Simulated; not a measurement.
# TiGeIr: what a guessed cell relaxes into

Aim: relax a trial structure of TiGeIr and see where it ends.

Program: an electronic-structure code. Level of theory: DFT PBE, scalar-relativistic, plane waves, PAW. These are calculated values, not measurements.

## 1. The starting structure

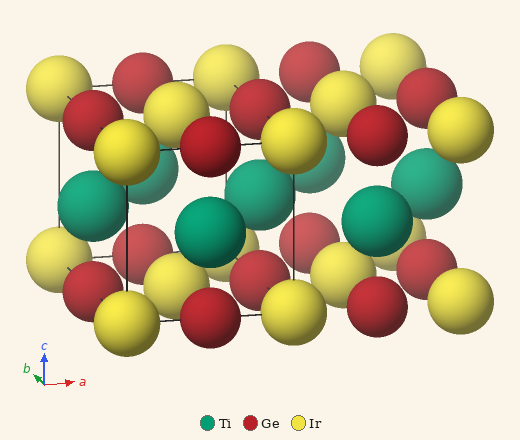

Start, viewed slightly off an axis; titanium teal, germanium red, iridium yellow. 2×1×1 cells are drawn. Atoms on the faces are drawn again on the opposite ones. The cell drawn here is the conventional one.

Coordinates:

```xyz
3
Lattice="2.0051 -3.0562 0.0000 2.0051 3.0562 0.0000 0.0000 0.0000 4.1070" Properties=species:S:1:pos:R:3 pbc="T T T"
Ti    2.0051    0.0000    2.0535
Ge    2.0051    0.0000    0.0000
Ir    0.0000    0.0000    0.0000
```

A structure generator made this guess: random cell by space group and Wyckoff sites (Cmmm, No. 65). The dimensions are guesses.

## 2. The guess as it stands, on a coarse mesh

input.yaml reads:

```yaml
crystal:
  lattice:
    - [2.00508673, -3.05624359, 0.0]
    - [2.00508673, 3.05624359, 0.0]
    - [0.0, 0.0, 4.10699576]
  atoms:
    - { symbol: Ti, position: [0.5, 0.5, 0.5] }
    - { symbol: Ge, position: [0.5, 0.5, 0.0] }
    - { symbol: Ir, position: [0.0, 0.0, 0.0] }
basis:
  ecutwfc: 420
kpoints:
  mp_grid: { grid: [6, 6, 4] }
hamiltonian:
  xc: pbe
scf:
  occupations: { method: gaussian, width: 0.1 }
  lower_state_search: "off"
output:
  forces: true
  stress: true
  eigenvalues: true
```

Started as:

```bash
dft run input.yaml --threads 1 --pin off --max-ram 2560MiB --backend cpu --events-out ev --progress --plain --runs-dir out
```

Standard output (excerpt; [...] marks lines left out):

```text
[...]
SCF converged after 8 iterations
Free energy (F): -18722.078229 eV
[...]
E sigma→0 (E₀):  -18722.073814 eV
Entropy (-TS):   -0.008830 eV (-2.943 meV/atom)
Fermi energy:    15.398470 eV
[...]
--- Forces (eV/Å), atoms counted from 1 ---
  atom   1  Ti    -0.00000000     0.00000000     0.00000000
  atom   2  Ge     0.00000000     0.00000000     0.00000000
  atom   3  Ir     0.00000000     0.00000000     0.00000000
[...]
--- Stress (GPa, compression-positive) ---
      139.694560      -0.000000       0.000000
       -0.000000     -15.991713       0.000000
        0.000000       0.000000      99.856828
  P = ⅓ Tr σ = 74.5199 GPa (745.199 kbar)
--- Band table (eV; the first three rows and the last of 39) ---
  k-point 0: bands = ["-76.4255", "-41.6328", "-34.1740", "-33.1703", "-33.1307", "-18.1961", "-18.0276", "-17.7988", "-9.8767", "-9.5833", "-9.4793", "-9.4557", "-9.4373", "2.9742", "10.7474", "11.5642", "11.6186", "12.4865", "14.0962", "14.8840", "15.7643", "16.1231", "16.2754", [...]
[...]
```

It took 4.1 s on 1 thread of Intel Xeon Platinum 8259CL at 2.50GHz (Skylake/Cascade Lake), shared host; peak memory 0.43 GiB.

The probe gives pressure 74.5 GPa, largest force 0.00 eV/Å, gap on this mesh none (metal). A guess like this is first relaxed loosely on the coarse mesh.

## 3. Coarse relaxation

input.yaml: that of step 2 with these lines changed.

```diff
@@ -22 +22,6 @@
   eigenvalues: true
+relax:
+  adjacent_minimum: "off"
+  f_tol: 0.04
+  max_steps: 70
+  cell: { stress_tol: 0.4 }
```

Started as:

```bash
dft run input.yaml --threads 1 --pin off --max-ram 2560MiB --backend cpu --events-out ev --progress --plain --runs-dir out
```

Standard output:

```text
Warning: RAYON_NUM_THREADS=1 ignored (pool sized by the plan → 1); use --threads N
Engine: dft, x86_64-unknown-linux-gnu
Pseudopotentials: kind: paw
Pseudopotential: Ti, paw, valence charge 12, recommended cutoff 420 eV (normal), Ti.paw
Pseudopotential: Ge, paw, valence charge 14, recommended cutoff 420 eV (normal), Ge.paw
Pseudopotential: Ir, paw, valence charge 17, recommended cutoff 420 eV (normal), Ir.paw
Functional definition: PBE
  parameter kappa = 0.804
  parameter beta = 0.06672455060314922
  exchange = pbe_x(kappa = kappa, mu = beta*pi^2/3)
  correlation = pbe_c(beta = beta)
Crystal: 3 atoms, lattice volume = 50.336 Å³
Basis set: ecut = 420 eV, 985 PW (Γ), exchange–correlation on 50×50×60 points (8 copies of the dense FFT grid, shifted against one another)
Bands: 26, of which v1, the nominal top of the filled ones, is band 22 counted from 1 (21 counted from 0)
Symmetry: 8 space group operations
Space group: Cmmm (ITA 65), of the structure as read, at distance tolerance 3.7e-5 Å
k-points: 39 of 144
Non-local potential: Ti, projectors of the file, l = 0: 3, l = 1: 2, l = 2: 3, l = 3: 1
Non-local potential: Ge, projectors of the file, l = 0: 2, l = 1: 2, l = 2: 3, l = 3: 1
Non-local potential: Ir, projectors of the file, l = 0: 3, l = 1: 2, l = 2: 2, l = 3: 1
PAW form: soft (Blöchl's): semilocal exchange-correlation on the pseudo side does not see the compensation charge
PAW one-centre angular grid: Ti, 590 points (default); XC on 64 Gauss nodes
PAW one-centre angular grid: Ge, 590 points (default); XC on 64 Gauss nodes
PAW one-centre angular grid: Ir, 590 points (default); XC on 64 Gauss nodes
Initial density: superposition of atomic densities (neutral atoms: chi_scale 0, normalization atom), corrected by the library's trained network
Initial wavefunctions: pseudopotential atomic-orbital guess
Functional: x = pbe(κ = 0.804, μ = 0.2195149727645171), c = pbe(β = 0.06672455060314922)
SCF iter   1: F=—  HF=-18722.103770 eV  |F-HF|=—  |Δ(HF+E_count)|=         —  Δρ=1.39e-2  dr2=1.49e-1  ethr=1.77e-3  ⟨swp⟩=5.4  Hψ=3922  notcnv=0
preconditioner: auto → Kerker (q_TF=auto, 2.658 Å⁻¹)  [metal: Δε(μ)=0.025 eV  Ē_g=13.072 eV  σ=0.100 eV  W_gap=0.14  n_scr=20 (ndim 8)  ℏωp=27.2 eV  f_vac=0.000  D(μ)=1.54/eV (n_scr^D=8)]
SCF iter   2: F=—  HF=-18722.086798 eV  |F-HF|=—  |Δ(HF+E_count)|=   1.70e-2  Δρ=7.14e-3  dr2=4.32e-2  ethr=3.46e-4  ⟨swp⟩=1.0  Hψ=1326  notcnv=0
SCF iter   3: F=—  HF=-18722.078862 eV  |F-HF|=—  |Δ(HF+E_count)|=   7.94e-3  Δρ=1.56e-3  dr2=2.59e-3  ethr=1.00e-4  ⟨swp⟩=2.0  Hψ=1160  notcnv=0
SCF iter   4: F=—  HF=-18722.078244 eV  |F-HF|=—  |Δ(HF+E_count)|=   6.18e-4  Δρ=3.81e-4  dr2=9.01e-5  ethr=6.03e-6  ⟨swp⟩=2.0  Hψ=1342  notcnv=0
SCF iter   5: F=—  HF=-18722.078234 eV  |F-HF|=—  |Δ(HF+E_count)|=   9.74e-6  Δρ=1.48e-4  dr2=1.27e-5  ethr=2.09e-7  ⟨swp⟩=2.1  Hψ=1542  notcnv=0  defer=1
SCF iter   6: F=—  HF=-18722.078231 eV  |F-HF|=—  |Δ(HF+E_count)|=   2.92e-6  Δρ=8.06e-5  dr2=2.50e-6  ethr=2.95e-8  ⟨swp⟩=2.0  Hψ=1536  notcnv=0  defer=1
SCF iter   7: F=—  HF=-18722.078229 eV  |F-HF|=—  |Δ(HF+E_count)|=   2.26e-6  Δρ=2.37e-5  dr2=3.04e-7  ethr=5.81e-9  ⟨swp⟩=2.0  Hψ=1481  notcnv=0  defer=1
SCF iter   8: F=-18722.078229 eV  HF=-18722.078229 eV  |F-HF|=4.66e-10  |Δ(HF+E_count)|=   5.93e-8  Δρ=6.02e-6  dr2=2.06e-8  ethr=2.33e-10  ⟨swp⟩=4.6  Hψ=3437  notcnv=0
the search or the solves at the SCF's close seem to have found levels that the self-consistency loop had missed (the run counts 1). By its estimate they hold under 1e-12 electrons; where the run keeps them, the occupations were computed again with them
SCF 1 converged in 8 iterations: F = -18722.078229 eV  dr2 = 2.06e-8
relax step   1: F+E_penalty+E_count = -18722.07822928 eV  Δ(F+E_penalty+E_count) = +0.000e0 eV  max|allowed force component| = 1.157e-29 eV/Å  Δτ_max = 0.0000 Å  P = +74.520 GPa  Ω = 50.336 Å³  (8 SCF iters, dr2 threshold 1.00e-7 eV, accepted)
Crystal: 3 atoms, lattice volume = 54.255 Å³
Basis set: ecut = 420 eV, 1063 PW (Γ), exchange–correlation on 50×50×60 points (8 copies of the dense FFT grid, shifted against one another)
Initial density: handed on by an earlier stage of this run
Initial wavefunctions: those handed on with the density
iter 1 solved again at ethr=3.06e-4 eV; its pass at ethr=3.10e-3 eV (dr2=1.32e-1 eV) is discarded
SCF iter   1: F=—  HF=-18724.679934 eV  |F-HF|=—  |Δ(HF+E_count)|=         —  Δρ=1.27e-2  dr2=1.34e-1  ethr=3.06e-4  ⟨swp⟩=1.0  Hψ=5211  notcnv=0
preconditioner: auto → Kerker (q_TF=auto, 2.625 Å⁻¹)  [metal: Δε(μ)=0.014 eV  Ē_g=12.805 eV  σ=0.100 eV  W_gap=0.08  n_scr=20 (ndim 8)  ℏωp=26.2 eV  f_vac=0.000  D(μ)=2.82/eV (n_scr^D=24)]
SCF iter   2: F=—  HF=-18724.665129 eV  |F-HF|=—  |Δ(HF+E_count)|=   1.48e-2  Δρ=6.58e-3  dr2=3.68e-2  ethr=3.06e-4  ⟨swp⟩=2.0  Hψ=1170  notcnv=0
SCF iter   3: F=—  HF=-18724.658969 eV  |F-HF|=—  |Δ(HF+E_count)|=   6.16e-3  Δρ=1.46e-3  dr2=1.49e-3  ethr=8.57e-5  ⟨swp⟩=2.2  Hψ=1275  notcnv=0
SCF iter   4: F=—  HF=-18724.658483 eV  |F-HF|=—  |Δ(HF+E_count)|=   4.87e-4  Δρ=6.96e-4  dr2=3.47e-4  ethr=3.47e-6  ⟨swp⟩=2.0  Hψ=1502  notcnv=0
SCF iter   5: F=—  HF=-18724.658371 eV  |F-HF|=—  |Δ(HF+E_count)|=   1.12e-4  Δρ=2.26e-4  dr2=4.09e-5  ethr=8.07e-7  ⟨swp⟩=2.2  Hψ=1516  notcnv=0
SCF iter   6: F=—  HF=-18724.658368 eV  |F-HF|=—  |Δ(HF+E_count)|=   2.60e-6  Δρ=6.07e-5  dr2=2.94e-6  ethr=9.50e-8  ⟨swp⟩=2.4  Hψ=1452  notcnv=0
SCF iter   7: F=-18724.658368 eV  HF=-18724.658368 eV  |F-HF|=7.26e-9  |Δ(HF+E_count)|=   6.27e-8  Δρ=1.71e-5  dr2=2.05e-7  ethr=6.98e-10  ⟨swp⟩=3.2  Hψ=4286  notcnv=0
the search or the solves at the SCF's close seem to have found levels that the self-consistency loop had missed (the run counts 5). By its estimate they hold under 1e-12 electrons; where the run keeps them, the occupations were computed again with them
SCF 2 converged in 7 iterations: F = -18724.658368 eV  dr2 = 2.05e-7
relax step   2: F+E_penalty+E_count = -18724.65836824 eV  Δ(F+E_penalty+E_count) = -2.580e0 eV  max|allowed force component| = 5.522e-30 eV/Å  Δτ_max = 0.0000 Å  P = +41.116 GPa  Ω = 54.255 Å³  energy of the carried Pulay correction = -1.814e-3 eV  (7 SCF iters, dr2 threshold 3.00e-7 eV, accepted)
Crystal: 3 atoms, lattice volume = 57.005 Å³
Basis set: ecut = 420 eV, 1105 PW (Γ), exchange–correlation on 50×50×60 points (8 copies of the dense FFT grid, shifted against one another)
iter 1 solved again at ethr=2.48e-4 eV; its pass at ethr=3.10e-3 eV (dr2=1.06e-1 eV) is discarded
SCF iter   1: F=—  HF=-18726.429503 eV  |F-HF|=—  |Δ(HF+E_count)|=         —  Δρ=1.15e-2  dr2=1.08e-1  ethr=2.48e-4  ⟨swp⟩=1.0  Hψ=5484  notcnv=0
preconditioner: auto → Kerker (q_TF=auto, 2.603 Å⁻¹)  [metal: Δε(μ)=0.021 eV  Ē_g=12.381 eV  σ=0.100 eV  W_gap=0.12  n_scr=20 (ndim 8)  ℏωp=25.6 eV  f_vac=0.000  D(μ)=3.74/eV (n_scr^D=36)]
SCF iter   2: F=—  HF=-18726.415982 eV  |F-HF|=—  |Δ(HF+E_count)|=   1.35e-2  Δρ=6.18e-3  dr2=3.06e-2  ethr=2.48e-4  ⟨swp⟩=1.6  Hψ=1049  notcnv=0
SCF iter   3: F=—  HF=-18726.410079 eV  |F-HF|=—  |Δ(HF+E_count)|=   5.90e-3  Δρ=1.42e-3  dr2=1.69e-3  ethr=7.11e-5  ⟨swp⟩=2.5  Hψ=1476  notcnv=0
SCF iter   4: F=—  HF=-18726.409515 eV  |F-HF|=—  |Δ(HF+E_count)|=   5.64e-4  Δρ=6.09e-4  dr2=3.12e-4  ethr=3.92e-6  ⟨swp⟩=2.0  Hψ=1491  notcnv=0
SCF iter   5: F=—  HF=-18726.409386 eV  |F-HF|=—  |Δ(HF+E_count)|=   1.28e-4  Δρ=2.12e-4  dr2=3.56e-5  ethr=7.25e-7  ⟨swp⟩=2.0  Hψ=1519  notcnv=0
SCF iter   6: F=—  HF=-18726.409401 eV  |F-HF|=—  |Δ(HF+E_count)|=   1.50e-5  Δρ=5.52e-5  dr2=2.80e-6  ethr=8.28e-8  ⟨swp⟩=2.1  Hψ=1326  notcnv=0
SCF iter   7: F=-18726.409401 eV  HF=-18726.409401 eV  |F-HF|=6.09e-8  |Δ(HF+E_count)|=   5.68e-8  Δρ=1.77e-5  dr2=2.28e-7  ethr=6.98e-10  ⟨swp⟩=3.2  Hψ=4553  notcnv=0
the search or the solves at the SCF's close seem to have found levels that the self-consistency loop had missed (the run counts 1). By its estimate they hold under 1e-12 electrons; where the run keeps them, the occupations were computed again with them
SCF 3 converged in 7 iterations: F = -18726.409401 eV  dr2 = 2.28e-7
relax step   3: F+E_penalty+E_count = -18726.40940127 eV  Δ(F+E_penalty+E_count) = -1.751e0 eV  max|allowed force component| = 4.207e-30 eV/Å  Δτ_max = 0.0000 Å  P = +19.322 GPa  Ω = 57.005 Å³  energy of the carried Pulay correction = -3.018e-3 eV  (7 SCF iters, dr2 threshold 3.00e-7 eV, accepted)
[... from here on, the SCF cycles and remarks between the steps are left out ...]
relax step   4: F+E_penalty+E_count = -18727.39242338 eV  Δ(F+E_penalty+E_count) = -9.830e-1 eV  max|allowed force component| = 1.104e-29 eV/Å  Δτ_max = 0.0000 Å  P = +7.949 GPa  Ω = 57.686 Å³  energy of the carried Pulay correction = -3.345e-3 eV  (7 SCF iters, dr2 threshold 3.00e-7 eV, accepted)
relax step   5: F+E_penalty+E_count = -18727.93774147 eV  Δ(F+E_penalty+E_count) = -5.453e-1 eV  max|allowed force component| = 8.415e-30 eV/Å  Δτ_max = 0.0000 Å  P = +2.913 GPa  Ω = 57.037 Å³  energy of the carried Pulay correction = -3.127e-3 eV  (7 SCF iters, dr2 threshold 3.00e-7 eV, accepted)
relax step   6: F+E_penalty+E_count = -18728.23107056 eV  Δ(F+E_penalty+E_count) = -2.933e-1 eV  max|allowed force component| = 1.473e-29 eV/Å  Δτ_max = 0.0000 Å  P = +2.624 GPa  Ω = 55.482 Å³  energy of the carried Pulay correction = -2.531e-3 eV  (7 SCF iters, dr2 threshold 3.00e-7 eV, accepted)
relax step   7: F+E_penalty+E_count = -18728.26639872 eV  Δ(F+E_penalty+E_count) = -3.533e-2 eV  max|allowed force component| = 6.837e-30 eV/Å  Δτ_max = 0.0000 Å  P = -2.357 GPa  Ω = 56.591 Å³  energy of the carried Pulay correction = -3.042e-3 eV  (7 SCF iters, dr2 threshold 3.00e-7 eV, accepted)
relax step   8: F+E_penalty+E_count = -18728.27571467 eV  Δ(F+E_penalty+E_count) = -9.316e-3 eV  max|allowed force component| = 4.207e-30 eV/Å  Δτ_max = 0.0000 Å  P = +0.010 GPa  Ω = 55.913 Å³  energy of the carried Pulay correction = -2.745e-3 eV  (6 SCF iters, dr2 threshold 3.00e-7 eV, accepted)
relax step   9: F+E_penalty+E_count = -18728.39485026 eV  Δ(F+E_penalty+E_count) = -1.191e-1 eV  max|allowed force component| = 9.729e-30 eV/Å  Δτ_max = 0.0000 Å  P = +3.479 GPa  Ω = 55.913 Å³  stress off target by 5.46e0 GPa  SCF on the basis re-selected at this cell (its energy is not comparable with the rows above)  (8 SCF iters)
relax step  10: F+E_penalty+E_count = -18728.42040615 eV  Δ(F+E_penalty+E_count) = -2.556e-2 eV  max|allowed force component| = 2.945e-29 eV/Å  Δτ_max = 0.0000 Å  P = +1.015 GPa  Ω = 56.950 Å³  energy of the carried Pulay correction = -2.928e-4 eV  (6 SCF iters, dr2 threshold 3.00e-7 eV, accepted)
relax step  11: F+E_penalty+E_count = -18728.42282143 eV  Δ(F+E_penalty+E_count) = -2.415e-3 eV  max|allowed force component| = 1.841e-29 eV/Å  Δτ_max = 0.0000 Å  P = +0.094 GPa  Ω = 57.396 Å³  energy of the carried Pulay correction = -4.401e-4 eV  (6 SCF iters, dr2 threshold 3.00e-7 eV, accepted)
iter 1 solved again at ethr=1.69e-7 eV; its pass at ethr=3.10e-3 eV (dr2=7.26e-5 eV) is discarded
SCF iter   1: F=—  HF=-18728.421880 eV  |F-HF|=—  |Δ(HF+E_count)|=         —  Δρ=7.13e-4  dr2=6.29e-6  ethr=1.69e-7  ⟨swp⟩=3.0  Hψ=6243  notcnv=0
preconditioner: auto → Kerker (q_TF=auto, 2.600 Å⁻¹)  [metal: Δε(μ)=0.024 eV  Ē_g=12.414 eV  σ=0.100 eV  W_gap=0.14  n_scr=20 (ndim 8)  ℏωp=25.5 eV  f_vac=0.000  D(μ)=5.51/eV (n_scr^D=66)]
SCF iter   2: F=—  HF=-18728.422838 eV  |F-HF|=—  |Δ(HF+E_count)|=   9.58e-4  Δρ=3.62e-4  dr2=1.67e-6  ethr=1.46e-8  ⟨swp⟩=2.0  Hψ=1100  notcnv=0
SCF iter   3: F=—  HF=-18728.423170 eV  |F-HF|=—  |Δ(HF+E_count)|=   3.32e-4  Δρ=1.28e-5  dr2=2.95e-8  ethr=3.88e-9  ⟨swp⟩=1.2  Hψ=1020  notcnv=0
SCF iter   4: F=—  HF=-18728.423170 eV  |F-HF|=—  |Δ(HF+E_count)|=   2.80e-7  Δρ=2.86e-6  dr2=6.54e-9  ethr=6.86e-11  ⟨swp⟩=2.0  Hψ=1536  notcnv=0
SCF iter   5: F=—  HF=-18728.423170 eV  |F-HF|=—  |Δ(HF+E_count)|=   1.53e-9  Δρ=1.42e-6  dr2=3.10e-9  ethr=1.52e-11  ⟨swp⟩=2.0  Hψ=1212  notcnv=0
SCF iter   6: F=-18728.423170 eV  HF=-18728.423170 eV  |F-HF|=3.82e-10  |Δ(HF+E_count)|=  4.55e-10  Δρ=6.56e-7  dr2=6.81e-10  ethr=4.47e-12  ⟨swp⟩=4.0  Hψ=2967  notcnv=0
SCF 12 converged in 6 iterations: F = -18728.423170 eV  dr2 = 6.81e-10
relax step  12: F+E_penalty+E_count = -18728.42317027 eV  Δ(F+E_penalty+E_count) = -3.488e-4 eV  max|allowed force component| = 6.837e-30 eV/Å  Δτ_max = 0.0000 Å  P = +0.074 GPa  Ω = 57.396 Å³  stress off target by 1.51e-1 GPa  SCF on the basis re-selected at this cell (its energy is not comparable with the rows above)  (6 SCF iters)
basis re-selected at this cell: Δ(F+E_penalty+E_count) = -3.488e-4 eV, ΔP = -0.020 GPa vs the last step (what re-selecting the basis moved, of the pressure what is left beyond the Pulay correction that the steps carried, after the strain that the cell walked since its last selection, with what the two solves' SCF thresholds leave and, on support functions, any second-order correction that the steps lacked; it is no measure of the basis error at this ecutwfc). This SCF's stress stands 1.51e-1 GPa from its target on what of the cell is left free (relax.cell.stress_tol is 4.00e-1 GPa) and its largest allowed force component is 6.84e-30 eV/Å (relax.f_tol is 4.00e-2 eV/Å): within both
SCF converged after 6 iterations
Free energy (F): -18728.423170 eV
Harris-Foulkes:  -18728.423170 eV  (|F-HF|=3.82e-10)
Internal energy: -18728.395605 eV  (E = F + TS)
E sigma→0 (E₀):  -18728.409388 eV
Entropy (-TS):   -0.027565 eV (-9.188 meV/atom)
Fermi energy:    13.210135 eV
--- Per-component energies (eV) ---
  E_band       = -521.308675
  E_kinetic    = 1007.298243
  E_local      = -5258.874309  (includes V_loc(G=0)·N_el)
  E_nonlocal   = 503.707293
  E_hartree    = 2214.642544
  E_xc         = -439.882260
  E_vxc        = -485.078537  (∫ρ·V_xc dr)
  E_paw        = -12292.344028  (= ΣΔE_a)
  E_vpaw       = -717.648322  (= ΣTr[D̂ρ^β])
  E_aug_tail   = 0.000521  (compensation charges beyond the density's cutoff)
  E_ewald      = -4462.943609
  E_smearing   = -0.027565  (= −TS)
  E_closure    = 0.000000  (closes the sum)
  Σ components = -18728.423170   (vs F -18728.423170, Δ=0.00e0)
--- Forces (eV/Å), atoms counted from 1 ---
  atom   1  Ti     0.00000000     0.00000000     0.00000000
  atom   2  Ge    -0.00000000     0.00000000     0.00000000
  atom   3  Ir     0.00000000    -0.00000000     0.00000000
  max |Σ_I F_I| component: 1.58e-30 eV/Å
--- Stress (GPa, compression-positive) ---
        0.150867      -0.000000       0.000000
       -0.000000      -0.005439       0.000000
        0.000000       0.000000       0.075470
  P = ⅓ Tr σ = 0.0736 GPa (0.736 kbar)
--- Band table (eV; the first three rows and the last of 39) ---
  k-point 0: bands = ["-78.3217", "-44.0520", "-35.3815", "-35.3797", "-35.0257", "-20.3537", "-20.3535", "-20.1723", "-11.1894", "-11.1841", "-11.1320", "-11.1002", "-11.1000", "1.6098", "9.3437", "9.6948", "10.7953", "11.1208", "11.5578", "11.5625", "13.1756", "13.1834", "14.7265", "14.7283", "14.7491", "14.7509"]
  k-point 1: bands = ["-78.3217", "-44.0518", "-35.3815", "-35.3797", "-35.0257", "-20.3539", "-20.3537", "-20.1801", "-11.1894", "-11.1703", "-11.1319", "-11.0991", "-11.0990", "1.7885", "9.0158", "9.3833", "10.8900", "11.1295", "11.6202", "11.6243", "12.8397", "13.0721", "13.5956", "13.5964", "14.8221", "16.0882"]
  k-point 2: bands = ["-78.3217", "-44.0517", "-35.3815", "-35.3797", "-35.0258", "-20.3542", "-20.3539", "-20.1878", "-11.1894", "-11.1564", "-11.1319", "-11.0980", "-11.0979", "1.9892", "8.3175", "9.4246", "11.1383", "11.5055", "11.7051", "11.7087", "12.0867", "12.9685", "13.1170", "13.1185", "14.8018", "16.7951"]
  k-point 38: bands = ["-78.3202", "-44.0421", "-35.4134", "-35.4116", "-35.0205", "-20.4117", "-20.4113", "-20.1740", "-11.1896", "-11.1405", "-11.1081", "-11.1079", "-11.0724", "3.9572", "9.8932", "9.8986", "10.4194", "10.4195", "10.8696", "12.0555", "12.4842", "12.5743", "14.0209", "15.1267", "15.1284", "15.1983"]
--- Relaxed structure (10 steps of the walk, 10 accepted, 2 SCFs on fresh bases) ---
  F+E_penalty+E_count = -18728.42317027 eV   max|allowed force component| = 6.837e-30 eV/Å   (the final SCF, on the basis selected at the relaxed cell)
  cell:  # Å, volume = 57.3962 Å³
    - [2.4182756941276637, -2.4200753913988864, 2.4061009978275928e-18]
    - [2.4182756941276637, 2.4200753913988864, -2.4061009978275928e-18]
    - [-2.142263790844428e-34, -3.2333308210585623e-18, 4.903635327498585]
  atoms:
    - { symbol: Ti, position: [0.5, 0.5, 0.5000000000000001] }
    - { symbol: Ge, position: [0.5, 0.5, -2.1328665851931158e-35] }
    - { symbol: Ir, position: [-1.2130273987030718e-36, -4.128562189499548e-37, 0.0] }
```

Wall time 47 s (1 thread of Intel Xeon Platinum 8259CL at 2.50GHz (Skylake/Cascade Lake), shared host); peak memory 0.43 GiB.

The steps of the relaxation:

| step | E - E(step 1) (eV/cell) | largest force component (eV/Å) | pressure (GPa) | volume (Å³) |
| --- | --- | --- | --- | --- |
| 1 | 0.0000 | 0.0000 | 74.52 | 50.34 |
| 2 | -2.5801 | 0.0000 | 41.12 | 54.25 |
| 3 | -4.3312 | 0.0000 | 19.32 | 57.01 |
| 4 | -5.3142 | 0.0000 | 7.95 | 57.69 |
| 5 | -5.8595 | 0.0000 | 2.91 | 57.04 |
| 6 | -6.1528 | 0.0000 | 2.62 | 55.48 |
| 7 | -6.1882 | 0.0000 | -2.36 | 56.59 |
| 8 | -6.1975 | 0.0000 | 0.01 | 55.91 |
| 9 | -6.3166 | 0.0000 | 3.48 | 55.91 |
| 10 | -6.3422 | 0.0000 | 1.02 | 56.95 |
| 11 | -6.3446 | 0.0000 | 0.09 | 57.40 |
| 12 | -6.3449 | 0.0000 | 0.07 | 57.40 |

Step 1 is the start. Steps 9, 12 each repeat the geometry before them on a plane-wave basis chosen anew, so the energy can jump there without any move.

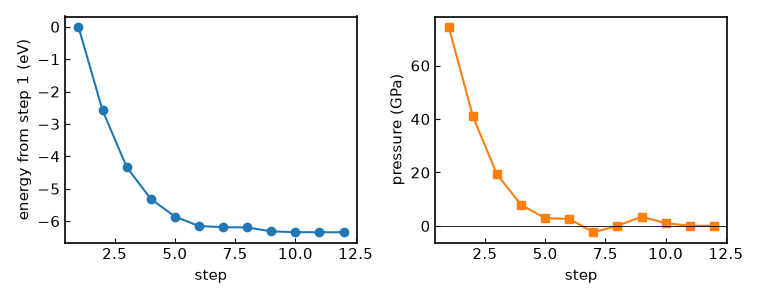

Energy and pressure along the relaxation.

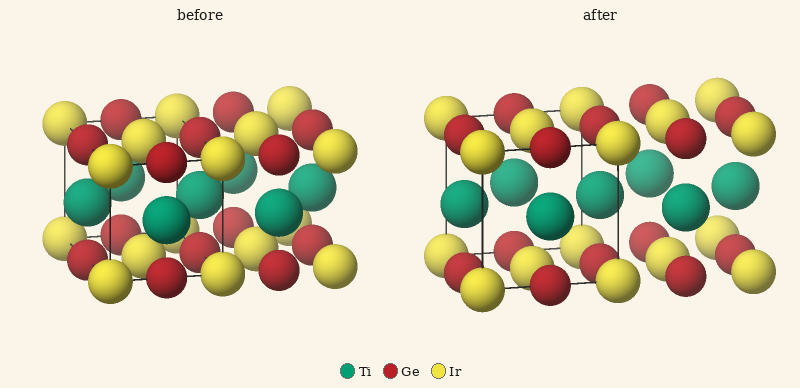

Before and after, at one scale.

Lengths and angles in the start's conventional setting:

|  | before | after | change |
| --- | --- | --- | --- |
| a (Å) | 4.010 | 4.837 | +20.6 % |
| b (Å) | 6.112 | 4.840 | -20.8 % |
| c (Å) | 4.107 | 4.904 | +19.4 % |
| volume (Å³/atom) | 16.78 | 19.13 | +14.0 % |
| shortest distance (Å) | 2.005 | 2.418 | +20.6 % |
| space group (0.01 Å) | Cmmm | P4/mmm | changed |

Forces and stress were held to the start's 8 operations: a distortion of lower symmetry was not tested.

(Continued in part 2 of 2.)
